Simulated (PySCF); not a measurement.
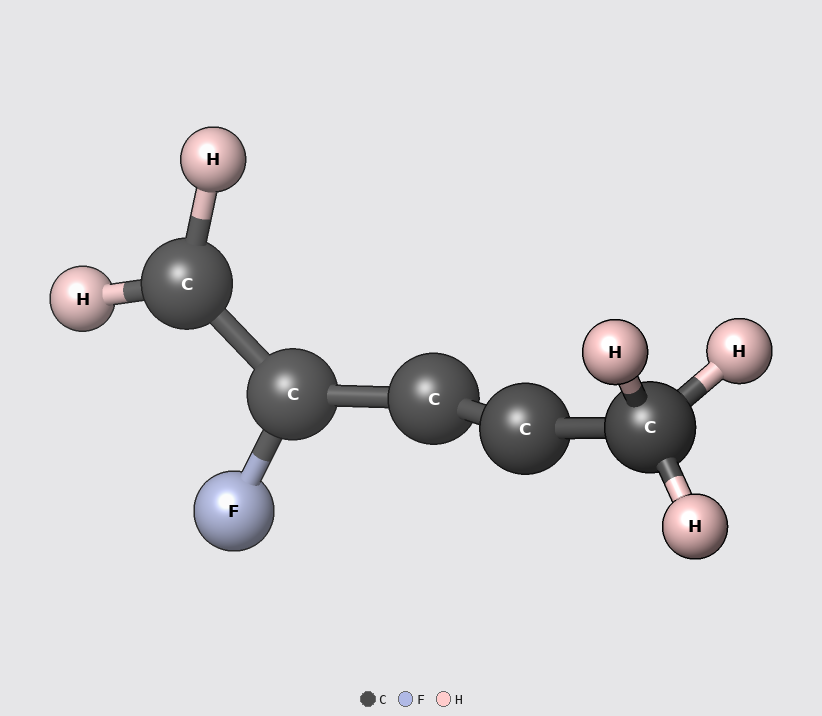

The picture shows a molecular structure as a ball-and-stick model.

Geometry: a frame of a GFN2-xTB molecular-dynamics simulation, not a minimum.

What is the molecular formula?

C5H5F, 11 atoms: 5 carbon, 5 hydrogen and 1 fluorine.

Write the SMILES.

C=C(F)C#CC

Describe its rings.

It has no ring.

Run time: the PBE0/pcSseg-1 NMR shielding run behind this (11 atoms in its input) took 22 s (wall time) on one thread (processor not recorded).
